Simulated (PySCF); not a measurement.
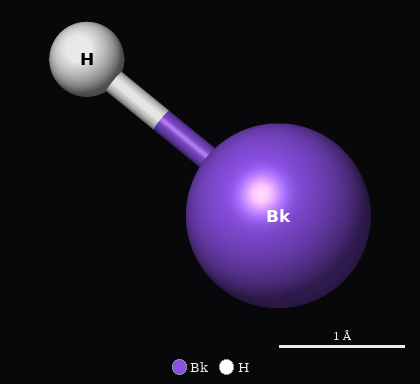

A diatomic species, drawn at its M06/cc-pVDZ-DK/X2C (UKS) bond length. The species is neutral and a spin septet. Singly occupied orbitals: π↑↑ δ↑↑ σ↑ φ↑. Program: PySCF 2.14.0; spin-free X2C-1e, Gaussian nucleus.

Give the equilibrium distance, the harmonic wavenumber and the dissociation energy to ground-configuration atoms with HF/cc-pVDZ-DK/X2C (ROHF); M06-2X/cc-pVDZ-DK/X2C (UKS); M06/cc-pVDZ-DK/X2C (UKS); MP2/cc-pVDZ-DK/X2C (ROHF); PBE/cc-pVDZ-DK/X2C (UKS); PBE0/cc-pVDZ-DK/X2C (UKS); SCS-MP2/cc-pVDZ-DK/X2C (ROHF); r2SCAN/cc-pVDZ-DK/X2C (UKS).

The species is BkH.

| level | r_e (Å) | ω_e (cm⁻¹) | D_e (eV) |
| --- | --- | --- | --- |
| HF/cc-pVDZ-DK/X2C (ROHF) | 2.031 | 1442 | 3.14 |
| M06-2X/cc-pVDZ-DK/X2C (UKS) | 1.965 | 1479 | 1.94 |
| M06/cc-pVDZ-DK/X2C (UKS) | 1.989 | 1386 | 1.59 |
| MP2/cc-pVDZ-DK/X2C (ROHF) | 1.944 | 1522 | 1.58 |
| PBE/cc-pVDZ-DK/X2C (UKS) | 2.016 | 1298 | 1.85 |
| PBE0/cc-pVDZ-DK/X2C (UKS) | 1.990 | 1344 | 1.83 |
| SCS-MP2/cc-pVDZ-DK/X2C (ROHF) | 1.962 | 1506 | 1.78 |
| r2SCAN/cc-pVDZ-DK/X2C (UKS) | 2.004 | 1326 | 2.07 |
